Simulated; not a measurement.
**BH₅OSn (SMILES [BH2][SnH2][OH]): density, localisation and related maps**

```
atom    x (Å)    y (Å)    z (Å)
   B  -1.1278   0.6340  -1.1442
  Sn   0.5564   0.1588   0.3081
   O   0.1888  -1.6460   1.0328
   H  -1.1439   1.6767  -1.7344
   H  -2.0092  -0.1515  -1.3349
   H   0.6360   1.2348   1.6443
   H   2.1054   0.1019  -0.4317
   H   0.7943  -2.0087   1.6599
```

Core potentials replace the inner electrons of Sn.

These are results of RHF/def2-SVP, not measurements.

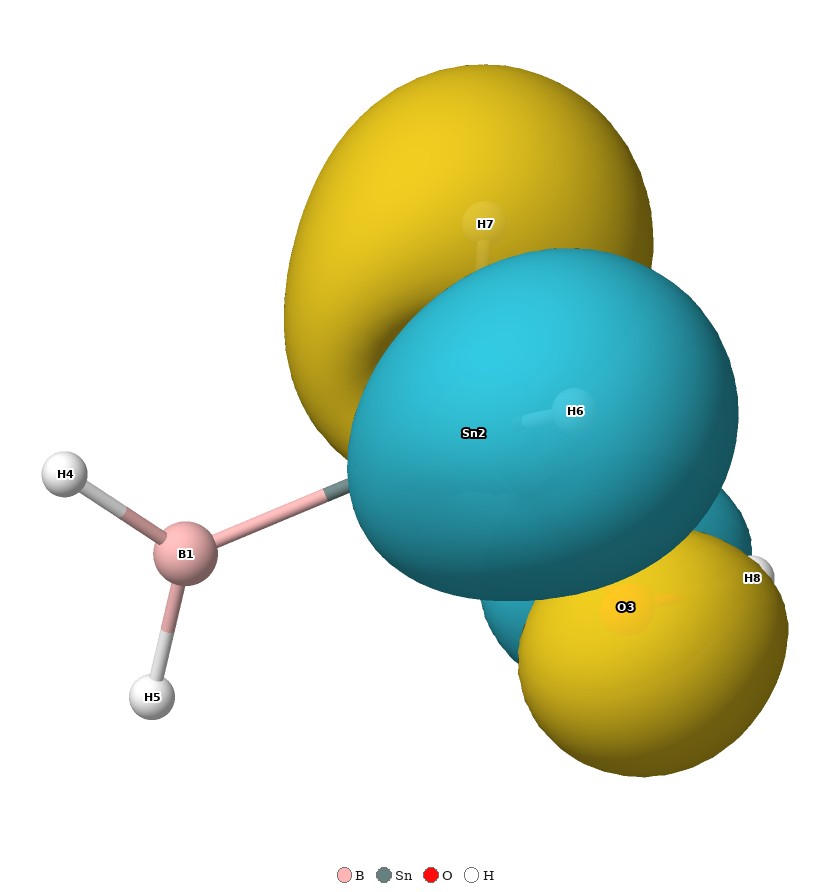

Figure 1. The HOMO−1 at ±0.08 Å⁻³ᐟ² (yellow and cyan are the two phases), seen at a tilt.

Describe this orbital and give its energy.

Answer. Its weight (Hirshfeld) is mainly on O3 (about 30 %), Sn2 (about 30 %), H7 (about 20 %) and H6 (about 20 %). Its energy is −11.52 eV.

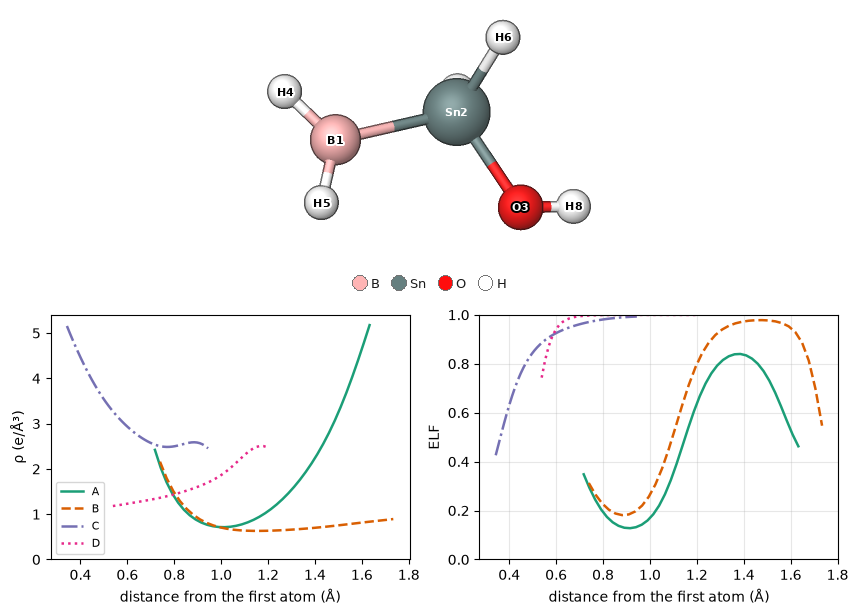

Figure 2. Electron density and ELF along straight lines between neighbouring atoms. The curves leave out the atomic cores. The structure is drawn too.

Which curve belongs to which contact (B–H, O–H, Sn–B and Sn–O)? The first atom named is at distance zero.

Answer. Curve A: Sn–O (1.98 Å): the density is about 0.72 e/Å³ at the midpoint; the ELF peaks at about 0.85 in the valence shell of O, 0.6 Å from its nucleus, and drops to about 0.15 between the two atoms. Curve B: Sn–B (2.27 Å): ρ at the midpoint is about 0.63 e/Å³; the ELF peaks at about 1 in the valence shell of B, 0.8 Å from its nucleus, and drops to about 0.20 between the two atoms. Curve C: O–H (0.94 Å): ρ is about 3.8 e/Å³ halfway; the ELF climbs to about 1 towards the hydrogen, as it does in any bond to H; an ordinary covalent bond to hydrogen. Curve D: B–H (1.20 Å): ρ at the midpoint is about 1.2 e/Å³; the ELF climbs to about 1 towards the hydrogen: a covalent bond by its length.

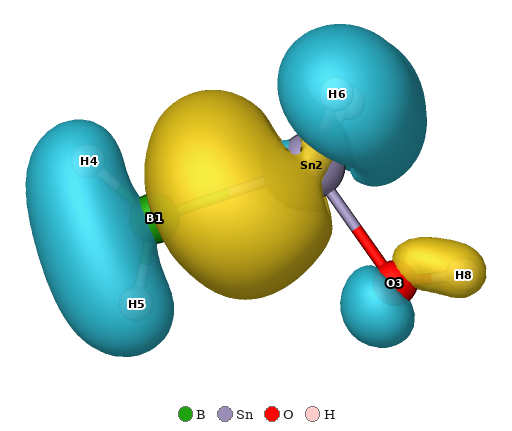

Figure 3. The HOMO at ±0.08 Å⁻³ᐟ² (yellow and cyan are the two phases), seen across its widest extent.

Describe this orbital and give its energy.

Answer. By Hirshfeld shares it lies mainly on Sn2 (about 35 %), B1 (about 35 %), H7 (about 10 %) and H6 (about 10 %). Its energy is −10.76 eV.

Run time: the run behind this (8 atoms in its input) took 49 s of wall time on one thread of Arm Neoverse V1, with a peak memory of 0.15 GiB. Launch command: `dft run input.yaml --threads 1 --pin off --max-ram 2048MiB --backend cpu --events-out ev --progress --plain --runs-dir out`. The host was shared, so the time is rough. The program was a development build.
